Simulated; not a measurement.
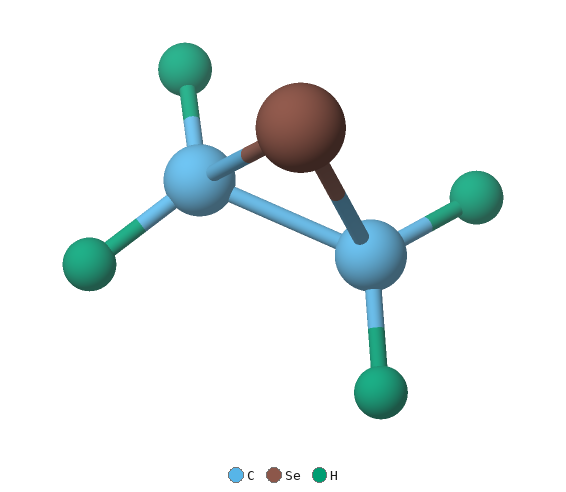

(Drawn from a calculation with the program.)

Ball-and-stick drawing of a structure. Every bond is drawn as one stick, whatever its order.

Describe the molecule.

It has 7 atoms: 2 carbon, 4 hydrogen and 1 selenium (C₂H₄Se). SMILES: `C1C[Se]1`. Independent rings (smallest set): 1 of 3 members. This geometry has C2v symmetry.

Run time: the PBE0-D4/def2-TZVP relaxation behind this (7 atoms in its input) took 16 s on 2 threads of Arm Neoverse V1. The host was shared with other jobs. The program was a development build.
